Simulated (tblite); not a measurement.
## Geometry relaxation, with input and output: C$_{6}$H$_{10}$NSi

- system: C$_{6}$H$_{10}$NSi, multiplicity 2
- method: GFN2-xTB geometry optimisation, gas phase (tblite 0.8.0)

It belongs to a series of runs on one base structure; here: H removed from Si.

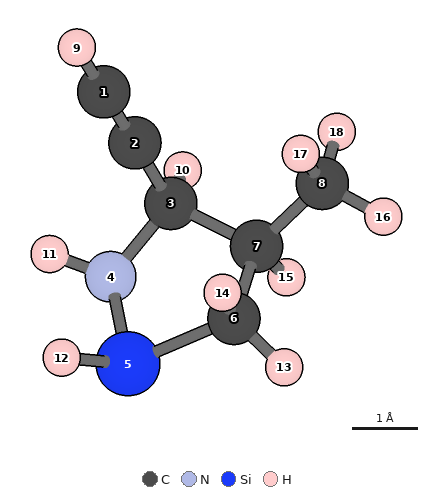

*The starting structure (ball-and-stick view, seen on its broad side; atoms are numbered from 1 in the order of the input).*

Bond lengths as drawn: C–C 1.22 to 1.57 Å, C–H 1.07 to 1.11 Å, C–N 1.49 Å, C–Si 1.91 Å, H–N 1.02 Å, H–Si 1.47 Å and N–Si 1.73 Å.

Input file:
```
{"job": {"kind": "relax", "xc": "GFN2-xTB", "basis": "xTB"}, "charge": 0, "multiplicity": 2}
C      1.889500    -0.906600     1.754800
C      1.329200    -0.779200     0.682900
C      0.683200    -0.638700    -0.617400
N      1.333500     0.441500    -1.415200
Si     0.611600     2.001600    -1.210300
C     -0.885600     1.305400    -0.242700
C     -0.822000    -0.215700    -0.521600
C     -1.638800    -1.014200     0.491000
H      2.371200    -1.010400     2.699600
H      0.751800    -1.583200    -1.163000
H      2.320000     0.461300    -1.167400
H      1.492500     2.729200    -0.280500
H     -1.828900     1.742100    -0.573800
H     -0.745000     1.526700     0.821700
H     -1.276000    -0.380900    -1.506800
H     -2.705100    -0.740300     0.431200
H     -1.322900    -0.834500     1.520600
H     -1.566900    -2.097600     0.285200
```

The first line tells a small driver script what to run in tblite; the rest is the geometry in Å.

Run on 1 CPU thread, shared host.

Launched with:
```bash
OMP_NUM_THREADS=1 python <driver script> task.json out
```

What the program printed:
```
step      E/eV     max force
  0    -611.62205    1.545
  1    -611.63362    3.872
  2    -611.70758    0.718
  3    -611.73504    0.678
  4    -611.78200    0.583
  5    -611.80422    0.449
  6    -611.82929    0.380
  7    -611.85022    0.419
  8    -611.86456    0.274
  9    -611.87162    0.204
 10    -611.87791    0.185
 11    -611.88367    0.180
 12    -611.88847    0.169
 13    -611.89209    0.126
 14    -611.89457    0.093
 15    -611.89625    0.090
 16    -611.89749    0.077
 17    -611.89856    0.129
 18    -611.89957    0.092
 19    -611.90055    0.075
 20    -611.90139    0.067
 21    -611.90214    0.080
 22    -611.90299    0.078
 23    -611.90383    0.061
 24    -611.90458    0.052
 25    -611.90523    0.053
 26    -611.90591    0.064
 27    -611.90670    0.058
 28    -611.90743    0.063
 29    -611.90792    0.045
 30    -611.90821    0.043
 31    -611.90846    0.041
 32    -611.90873    0.033
 33    -611.90901    0.043
 34    -611.90933    0.042
 35    -611.90968    0.057
 36    -611.91006    0.056
 37    -611.91041    0.041
 38    -611.91065    0.028
 39    -611.91079    0.024
 40    -611.91091    0.034
 41    -611.91105    0.028
 42    -611.91121    0.030
 43    -611.91136    0.030
 44    -611.91152    0.031
 45    -611.91171    0.037
 46    -611.91196    0.043
 47    -611.91223    0.041
 48    -611.91248    0.033
 49    -611.91270    0.036
 50    -611.91291    0.039
 51    -611.91312    0.036
 52    -611.91329    0.030
 53    -611.91341    0.022
 54    -611.91349    0.023
 55    -611.91356    0.025
 56    -611.91363    0.019
 57    -611.91369    0.017
 58    -611.91375    0.018
 59    -611.91381    0.016
 60    -611.91385    0.015
 61    -611.91388    0.011
 62    -611.91391    0.012
 63    -611.91394    0.013
 64    -611.91397    0.015
 65    -611.91401    0.017
 66    -611.91405    0.018
 67    -611.91409    0.017
 68    -611.91413    0.020
 69    -611.91419    0.019
 70    -611.91426    0.022
 71    -611.91433    0.016
 72    -611.91438    0.013
 73    -611.91441    0.013
 74    -611.91443    0.016
 75    -611.91447    0.016
 76    -611.91450    0.012
 77    -611.91452    0.012
 78    -611.91453    0.010
```

Trajectory as extended XYZ (Å, eV, eV/Å), 12 of the 79 frames kept, from step=0 to step=78:
```
18
Properties=species:S:1:pos:R:3:forces:R:3 step=0 energy=-611.62205
C     1.8895   -0.9066    1.7548   -0.6540   0.2100  -1.2490
C     1.3292   -0.7792    0.6829    0.5380  -0.2770   1.4220
C     0.6832   -0.6387   -0.6174   -0.5040   1.0690  -0.1070
N     1.3335    0.4415   -1.4152    0.4890  -0.7360   0.7570
Si    0.6116    2.0016   -1.2103   -0.0940  -0.1950   0.5130
C    -0.8856    1.3054   -0.2427    0.1330  -0.1100  -0.3260
C    -0.8220   -0.2157   -0.5216   -0.0380   0.3790   0.3030
C    -1.6388   -1.0142    0.4910   -0.2980  -0.4030   0.0300
H     2.3712   -1.0104    2.6996   -0.2630   0.0760  -0.5610
H     0.7518   -1.5832   -1.1630    0.1140  -0.0990  -0.0380
H     2.3200    0.4613   -1.1674   -0.0470  -0.2630  -0.5200
H     1.4925    2.7292   -0.2805   -0.0270   0.3500  -0.1320
H    -1.8289    1.7421   -0.5738   -0.0600  -0.2500   0.2380
H    -0.7450    1.5267    0.8217   -0.1310  -0.1490  -0.1690
H    -1.2760   -0.3809   -1.5068    0.2400  -0.0180  -0.0150
H    -2.7051   -0.7403    0.4312    0.4240  -0.0370  -0.0800
H    -1.3229   -0.8345    1.5206    0.1460  -0.0200  -0.1820
H    -1.5669   -2.0976    0.2852    0.0320   0.4730   0.1160
18
Properties=species:S:1:pos:R:3:forces:R:3 step=7 energy=-611.85022
C     1.8635   -0.8841    1.7196    0.1700  -0.0370   0.3810
C     1.2429   -0.7967    0.7051   -0.1290  -0.0230  -0.0540
C     0.6480   -0.6093   -0.5938    0.2180  -0.0280  -0.0870
N     1.3749    0.4305   -1.3098   -0.0960   0.1420  -0.0250
Si    0.6426    1.9815   -1.1374   -0.0430   0.1010  -0.0700
C    -0.8991    1.3013   -0.2504    0.0380   0.0680   0.0810
C    -0.8269   -0.1980   -0.5187   -0.0950   0.0290  -0.1020
C    -1.6307   -1.0104    0.4899    0.0220  -0.0200  -0.0020
H     2.3506   -1.0017    2.6343    0.1280  -0.0050   0.2290
H     0.7460   -1.5550   -1.1365   -0.0350  -0.1970  -0.1540
H     2.3801    0.3376   -1.2823   -0.1140  -0.2010  -0.0960
H     1.4859    2.8430   -0.3074   -0.0080   0.1830   0.0400
H    -1.8726    1.6979   -0.5371    0.1030   0.0200  -0.0460
H    -0.7758    1.4936    0.8170   -0.0460  -0.0320   0.0850
H    -1.2302   -0.3811   -1.5165   -0.1350   0.0070  -0.1360
H    -2.6816   -0.7328    0.4176    0.0380  -0.0060   0.0860
H    -1.2808   -0.8344    1.5083   -0.0310   0.0450  -0.1030
H    -1.5455   -2.0755    0.2865    0.0150  -0.0440  -0.0290
18
Properties=species:S:1:pos:R:3:forces:R:3 step=14 energy=-611.89457
C     1.8585   -0.8881    1.7563   -0.0110  -0.0190   0.0210
C     1.2376   -0.8163    0.7343   -0.0390  -0.0180  -0.0140
C     0.6479   -0.6212   -0.5822    0.0750   0.0330  -0.0350
N     1.3650    0.4360   -1.2745    0.0700   0.0180  -0.0430
Si    0.6553    1.9972   -1.1144    0.0080  -0.0030  -0.0180
C    -0.8865    1.2996   -0.2413   -0.0220   0.0150   0.0310
C    -0.8305   -0.1974   -0.5373   -0.0040  -0.0070   0.0470
C    -1.6239   -1.0124    0.4719   -0.0550  -0.0280   0.0690
H     2.3665   -0.9940    2.6690   -0.0330   0.0150   0.0010
H     0.7472   -1.5584   -1.1501    0.0070  -0.0580   0.0360
H     2.3527    0.2595   -1.3684   -0.0340   0.0270  -0.0820
H     1.4630    2.9287   -0.3165   -0.0310   0.0090   0.0080
H    -1.8483    1.7064   -0.5431   -0.0010   0.0630  -0.0510
H    -0.7968    1.4670    0.8340    0.0380  -0.0080   0.0430
H    -1.2456   -0.3649   -1.5380    0.0620   0.0030   0.0020
H    -2.6740   -0.7367    0.4347   -0.0750  -0.0070  -0.0340
H    -1.2618   -0.8202    1.4790    0.0500  -0.0220   0.0500
H    -1.5353   -2.0787    0.2748   -0.0050  -0.0150  -0.0290
18
Properties=species:S:1:pos:R:3:forces:R:3 step=21 energy=-611.90214
C     1.8480   -0.8961    1.7673   -0.0050   0.0180   0.0020
C     1.2412   -0.8185    0.7372    0.0100   0.0310   0.0120
C     0.6549   -0.6230   -0.5800    0.0280   0.0350  -0.0030
N     1.3634    0.4361   -1.2824    0.0440  -0.0170  -0.0150
Si    0.6558    1.9973   -1.1145    0.0550  -0.0130  -0.0020
C    -0.8799    1.3026   -0.2323    0.0070  -0.0160  -0.0080
C    -0.8271   -0.1957   -0.5283    0.0220  -0.0210   0.0000
C    -1.6275   -1.0158    0.4749   -0.0020  -0.0280   0.0050
H     2.3515   -0.9880    2.6838   -0.0360  -0.0120   0.0050
H     0.7523   -1.5685   -1.1380   -0.0140   0.0310   0.0100
H     2.3454    0.2592   -1.4272   -0.0740  -0.0100  -0.0290
H     1.4427    2.9446   -0.3147    0.0030  -0.0050   0.0000
H    -1.8279    1.7288   -0.5528   -0.0350  -0.0300   0.0430
H    -0.7915    1.4653    0.8443    0.0010   0.0280  -0.0010
H    -1.2288   -0.3607   -1.5337   -0.0180   0.0040  -0.0130
H    -2.6808   -0.7455    0.4353    0.0090   0.0360  -0.0060
H    -1.2589   -0.8354    1.4828   -0.0120  -0.0130   0.0200
H    -1.5415   -2.0805    0.2666    0.0170  -0.0170  -0.0220
18
Properties=species:S:1:pos:R:3:forces:R:3 step=28 energy=-611.90743
C     1.8352   -0.8882    1.7857   -0.0320   0.0160  -0.0240
C     1.2521   -0.7960    0.7428    0.0160  -0.0110   0.0240
C     0.6655   -0.6156   -0.5771   -0.0120  -0.0090   0.0230
N     1.3602    0.4360   -1.3017   -0.0290  -0.0100   0.0050
Si    0.6641    1.9984   -1.1163   -0.0300   0.0160   0.0010
C    -0.8698    1.3036   -0.2250   -0.0090  -0.0140   0.0090
C    -0.8185   -0.1952   -0.5184    0.0400  -0.0040  -0.0130
C    -1.6242   -1.0261    0.4748    0.0240   0.0380  -0.0360
H     2.3132   -0.9923    2.7150   -0.0240   0.0110  -0.0210
H     0.7563   -1.5672   -1.1246    0.0210   0.0150   0.0180
H     2.3245    0.2398   -1.5115    0.0060  -0.0020  -0.0080
H     1.4337    2.9541   -0.3084    0.0250  -0.0290  -0.0070
H    -1.8245    1.7224   -0.5351   -0.0190   0.0010   0.0000
H    -0.7768    1.4773    0.8492    0.0210  -0.0170   0.0230
H    -1.2211   -0.3554   -1.5256    0.0010  -0.0010   0.0120
H    -2.6729   -0.7363    0.4296    0.0170  -0.0420   0.0100
H    -1.2644   -0.8645    1.4900    0.0100  -0.0120  -0.0300
H    -1.5415   -2.0886    0.2451   -0.0260   0.0560   0.0130
18
Properties=species:S:1:pos:R:3:forces:R:3 step=35 energy=-611.90968
C     1.8187   -0.8760    1.7983   -0.0110   0.0000  -0.0100
C     1.2541   -0.7864    0.7457    0.0030   0.0260   0.0130
C     0.6706   -0.6108   -0.5759   -0.0290  -0.0250   0.0140
N     1.3539    0.4387   -1.3107   -0.0280  -0.0060   0.0110
Si    0.6594    2.0009   -1.1179   -0.0130   0.0100  -0.0050
C    -0.8672    1.3034   -0.2162    0.0010  -0.0190  -0.0050
C    -0.8128   -0.1930   -0.5187   -0.0100  -0.0200   0.0030
C    -1.6194   -1.0249    0.4697   -0.0080  -0.0200  -0.0040
H     2.2868   -0.9872    2.7311   -0.0100   0.0180   0.0010
H     0.7687   -1.5663   -1.1135   -0.0080  -0.0020  -0.0200
H     2.3065    0.2320   -1.5550    0.0520   0.0210  -0.0110
H     1.4467    2.9419   -0.3109    0.0220  -0.0080  -0.0020
H    -1.8285    1.7154   -0.5172    0.0120   0.0230   0.0200
H    -0.7624    1.4696    0.8589    0.0000  -0.0120  -0.0080
H    -1.2150   -0.3516   -1.5261    0.0080   0.0130   0.0010
H    -2.6687   -0.7395    0.4310    0.0030   0.0240   0.0120
H    -1.2539   -0.8755    1.4841    0.0010   0.0010  -0.0100
H    -1.5462   -2.0843    0.2315    0.0160  -0.0240   0.0010
18
Properties=species:S:1:pos:R:3:forces:R:3 step=43 energy=-611.91136
C     1.8028   -0.8644    1.8053   -0.0080   0.0150  -0.0140
C     1.2498   -0.7734    0.7467    0.0120  -0.0080  -0.0120
C     0.6714   -0.6101   -0.5791   -0.0280  -0.0090  -0.0040
N     1.3489    0.4389   -1.3201   -0.0120   0.0000   0.0040
Si    0.6544    2.0001   -1.1169    0.0110   0.0130  -0.0120
C    -0.8661    1.2980   -0.2081    0.0250   0.0130   0.0010
C    -0.8131   -0.1961   -0.5226   -0.0140   0.0110   0.0050
C    -1.6176   -1.0313    0.4643    0.0010  -0.0040   0.0100
H     2.2627   -0.9665    2.7432   -0.0100   0.0150  -0.0010
H     0.7708   -1.5673   -1.1131    0.0060  -0.0080  -0.0020
H     2.3019    0.2410   -1.5735    0.0120  -0.0090   0.0110
H     1.4709    2.9235   -0.3181   -0.0050   0.0070   0.0030
H    -1.8281    1.7201   -0.4939    0.0200  -0.0140   0.0150
H    -0.7473    1.4530    0.8669   -0.0080  -0.0030   0.0040
H    -1.2140   -0.3461   -1.5315   -0.0010  -0.0040   0.0020
H    -2.6648   -0.7364    0.4374    0.0010  -0.0100  -0.0070
H    -1.2434   -0.8857    1.4756    0.0050   0.0000   0.0170
H    -1.5480   -2.0910    0.2257   -0.0090  -0.0050  -0.0200
18
Properties=species:S:1:pos:R:3:forces:R:3 step=50 energy=-611.91291
C     1.7827   -0.8375    1.8045   -0.0050   0.0160  -0.0020
C     1.2477   -0.7678    0.7354    0.0010  -0.0110   0.0100
C     0.6688   -0.6142   -0.5899   -0.0160  -0.0030  -0.0120
N     1.3434    0.4346   -1.3351    0.0340  -0.0080  -0.0070
Si    0.6606    1.9997   -1.1154   -0.0130  -0.0220   0.0290
C    -0.8528    1.2937   -0.1941   -0.0030   0.0140   0.0060
C    -0.8135   -0.1982   -0.5228   -0.0160   0.0230   0.0020
C    -1.6148   -1.0401    0.4618   -0.0090  -0.0010  -0.0080
H     2.2262   -0.9214    2.7514    0.0160   0.0050   0.0130
H     0.7662   -1.5731   -1.1203    0.0100  -0.0060  -0.0160
H     2.3011    0.2387   -1.5750   -0.0080  -0.0040   0.0000
H     1.4897    2.9203   -0.3238   -0.0220  -0.0160  -0.0070
H    -1.8149    1.7251   -0.4638    0.0010  -0.0100   0.0020
H    -0.7253    1.4336    0.8823    0.0170   0.0110  -0.0070
H    -1.2237   -0.3396   -1.5292    0.0120   0.0080  -0.0020
H    -2.6609   -0.7418    0.4406   -0.0060   0.0100   0.0170
H    -1.2338   -0.9086    1.4729   -0.0100  -0.0010  -0.0060
H    -1.5554   -2.0972    0.2087    0.0160  -0.0060  -0.0120
18
Properties=species:S:1:pos:R:3:forces:R:3 step=57 energy=-611.91369
C     1.7722   -0.8175    1.8058    0.0040  -0.0030   0.0000
C     1.2451   -0.7704    0.7315   -0.0050   0.0000   0.0070
C     0.6665   -0.6188   -0.5947    0.0080   0.0040  -0.0010
N     1.3440    0.4291   -1.3393    0.0150   0.0030   0.0000
Si    0.6622    1.9937   -1.1132   -0.0090   0.0010  -0.0080
C    -0.8474    1.2928   -0.1847    0.0000  -0.0090  -0.0060
C    -0.8147   -0.1969   -0.5229    0.0050  -0.0030   0.0050
C    -1.6155   -1.0441    0.4578   -0.0030  -0.0030  -0.0030
H     2.2130   -0.8942    2.7550    0.0100   0.0080  -0.0010
H     0.7648   -1.5761   -1.1283   -0.0120  -0.0040   0.0070
H     2.3024    0.2332   -1.5769   -0.0160  -0.0050   0.0020
H     1.4914    2.9147   -0.3257    0.0010   0.0010   0.0080
H    -1.8107    1.7262   -0.4464    0.0050   0.0020   0.0120
H    -0.7084    1.4287    0.8909   -0.0030  -0.0010  -0.0130
H    -1.2253   -0.3303   -1.5305    0.0040   0.0080   0.0100
H    -2.6611   -0.7433    0.4464   -0.0020   0.0000  -0.0080
H    -1.2316   -0.9215    1.4690    0.0040  -0.0010  -0.0080
H    -1.5558   -2.0989    0.1948   -0.0060  -0.0010  -0.0030
18
Properties=species:S:1:pos:R:3:forces:R:3 step=64 energy=-611.91397
C     1.7708   -0.8105    1.8072    0.0080   0.0020   0.0030
C     1.2434   -0.7701    0.7328   -0.0010   0.0030   0.0000
C     0.6656   -0.6201   -0.5943    0.0080   0.0020   0.0050
N     1.3449    0.4275   -1.3372   -0.0030  -0.0060  -0.0050
Si    0.6620    1.9923   -1.1146    0.0030  -0.0070  -0.0080
C    -0.8447    1.2923   -0.1819   -0.0050  -0.0070   0.0060
C    -0.8144   -0.1962   -0.5228   -0.0030  -0.0080  -0.0040
C    -1.6164   -1.0465    0.4536   -0.0050   0.0000   0.0030
H     2.2133   -0.8784    2.7565    0.0050   0.0010  -0.0040
H     0.7599   -1.5785   -1.1268    0.0040   0.0050   0.0060
H     2.3005    0.2275   -1.5811   -0.0020   0.0010   0.0000
H     1.4898    2.9113   -0.3241    0.0090   0.0110   0.0060
H    -1.8090    1.7274   -0.4355   -0.0030   0.0040  -0.0020
H    -0.6995    1.4258    0.8926    0.0020   0.0000   0.0100
H    -1.2241   -0.3245   -1.5307   -0.0030  -0.0030  -0.0110
H    -2.6613   -0.7434    0.4440   -0.0050   0.0020   0.0000
H    -1.2296   -0.9289    1.4641   -0.0070  -0.0030   0.0030
H    -1.5600   -2.1007    0.1865   -0.0010   0.0050  -0.0070
18
Properties=species:S:1:pos:R:3:forces:R:3 step=71 energy=-611.91433
C     1.7804   -0.7992    1.8071   -0.0030   0.0100   0.0000
C     1.2419   -0.7635    0.7378    0.0040   0.0080  -0.0030
C     0.6633   -0.6211   -0.5899    0.0070  -0.0050   0.0000
N     1.3420    0.4225   -1.3398   -0.0120   0.0030   0.0100
Si    0.6635    1.9890   -1.1130    0.0100   0.0040   0.0050
C    -0.8424    1.2899   -0.1772    0.0040   0.0130   0.0010
C    -0.8169   -0.1970   -0.5239    0.0120   0.0030   0.0030
C    -1.6240   -1.0489    0.4466    0.0010  -0.0020  -0.0050
H     2.2278   -0.8586    2.7547    0.0020  -0.0040  -0.0080
H     0.7595   -1.5823   -1.1161    0.0010  -0.0060  -0.0050
H     2.2977    0.2214   -1.5817    0.0060  -0.0010  -0.0020
H     1.4916    2.9096   -0.3213   -0.0040  -0.0110  -0.0100
H    -1.8062    1.7304   -0.4229   -0.0060   0.0000  -0.0070
H    -0.6890    1.4192    0.8969   -0.0070  -0.0070   0.0070
H    -1.2222   -0.3226   -1.5346    0.0010   0.0080   0.0090
H    -2.6674   -0.7409    0.4384   -0.0010   0.0000  -0.0010
H    -1.2374   -0.9414    1.4585   -0.0050  -0.0030  -0.0040
H    -1.5709   -2.1002    0.1688   -0.0110  -0.0090   0.0070
18
Properties=species:S:1:pos:R:3:forces:R:3 step=78 energy=-611.91453
C     1.7849   -0.7882    1.8070    0.0020  -0.0020  -0.0010
C     1.2430   -0.7586    0.7394    0.0010  -0.0060   0.0000
C     0.6629   -0.6224   -0.5880    0.0010   0.0010   0.0000
N     1.3412    0.4198   -1.3403   -0.0060   0.0050   0.0000
Si    0.6646    1.9869   -1.1113   -0.0020   0.0030   0.0090
C    -0.8411    1.2892   -0.1730    0.0020  -0.0020   0.0010
C    -0.8169   -0.1973   -0.5231    0.0020  -0.0020   0.0000
C    -1.6286   -1.0512    0.4420    0.0000   0.0010   0.0010
H     2.2381   -0.8489    2.7516    0.0000   0.0050   0.0010
H     0.7600   -1.5853   -1.1113   -0.0020   0.0020   0.0000
H     2.2971    0.2187   -1.5815    0.0040   0.0000  -0.0020
H     1.4948    2.9069   -0.3221    0.0000  -0.0070  -0.0050
H    -1.8049    1.7309   -0.4181    0.0040  -0.0040   0.0000
H    -0.6877    1.4139    0.9017   -0.0040   0.0060   0.0000
H    -1.2204   -0.3178   -1.5349    0.0010  -0.0020  -0.0010
H    -2.6708   -0.7386    0.4339   -0.0010   0.0020  -0.0030
H    -1.2439   -0.9496    1.4551    0.0010  -0.0010   0.0010
H    -1.5813   -2.1022    0.1613   -0.0010   0.0020  -0.0010
```

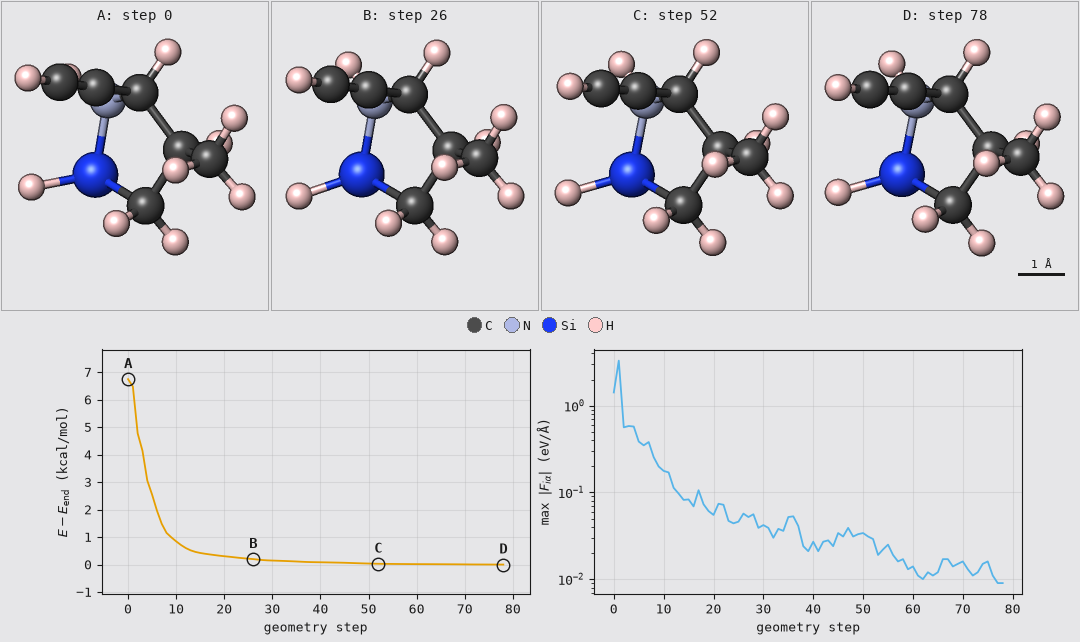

*Frames of the relaxation (ball-and-stick view, seen at a tilt) above the curves, on which the letters mark them (steps are counted from 0).*

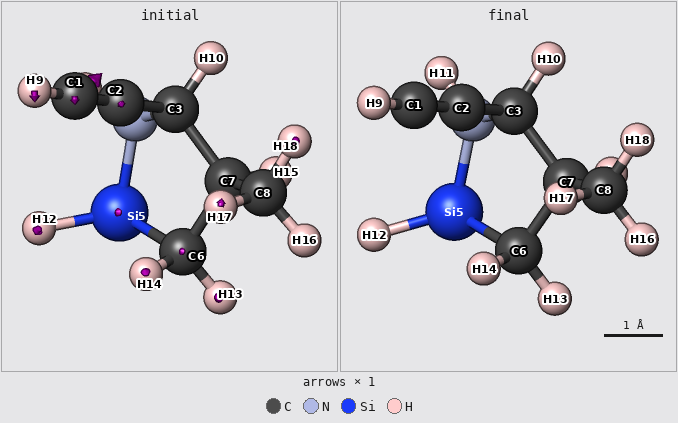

*Before (left) and after (right) the relaxation, at one scale (ball-and-stick view, seen at a tilt). The pink arrows give the displacements, at true length.*

H11 moves most after the best rigid fit: 0.48 Å. Largest moves by element: H 0.48 Å, C 0.16 Å, Si 0.11 Å, N 0.08 Å. Distances before and after: C3–N4 1.492 → 1.453 Å, C3–C7 1.566 → 1.541 Å, C6–C7 1.548 → 1.527 Å, C1–C2 1.216 → 1.198 Å. Among the angles that change: Si5–N4–H11 111.0° → 125.9°, N4–Si5–H12 105.7° → 114.8°, C3–N4–H11 107.8° → 115.1°. After 78 geometry steps the energy has fallen by 6.74 kcal/mol. Largest force component: 1.4 eV/Å at the start, 0.009 eV/Å at the end. (Atoms are counted from 1 in the order of the input.)

Summary:

| quantity | value |
| --- | --- |
| outcome | converged |
| total energy | −611.9145 eV |
| wall time | 0.57 s |
| peak memory | 0.17 GiB |

Hardware used: one thread of Arm Neoverse V1. The machine was shared with other jobs.
